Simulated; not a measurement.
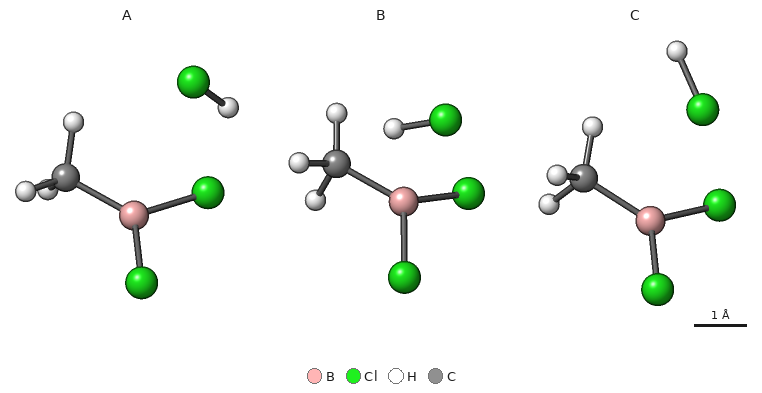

3 geometries from one relaxation of CH4BCl3 (started from a transition state, displaced along its imaginary mode), in shuffled order. The picture is a ball-and-stick view, seen from a free direction.

Theory: RKS PBE0-D4/def2-TZVP. (force threshold 0.005 eV/Å; at most 200 steps)

### Put them in the order of the run, from the start to the converged end.

B, C, A. They are steps 0, 38, 101, at +23.3 kcal/mol, +0.86 kcal/mol relative to the last. The largest move after the best rigid fit is that of an H atom, 1.78 Å. By element the largest moves are H 1.78 Å, Cl 0.85 Å, C 0.47 Å, B 0.43 Å. Among the contacts that change: B–H 1.711 → 3.045 Å, B–Cl 2.410 → 3.580 Å, Cl–H 1.233 → 1.282 Å, B–Cl 1.789 → 1.744 Å. Bond angles that change, for instance: B–C–H 95.3° → 108.9°, B–C–H 119.3° → 110.5°, B–C–H 119.2° → 113.1°. Over 82 accepted moves (101 points after the start) the energy falls by 23.3 kcal/mol. The largest force component goes from 3.5 to 0.0016 eV/Å. The line search rejected the trial steps at points 9, 15, 23, 24, 27, 30, 32, 36 and more of the run. The forces were under the threshold at step 19, but the run went on from there.

The PBE0-D4/def2-TZVP run behind this (9 atoms in its input) needed 5.7 min of wall time on 4 threads of Arm Neoverse V1. Launch command: `dft run in.yaml --threads 4 --pin off --events-out ev --progress --plain --max-ram 9574MiB`. The host was shared with other jobs. The program was a development build.
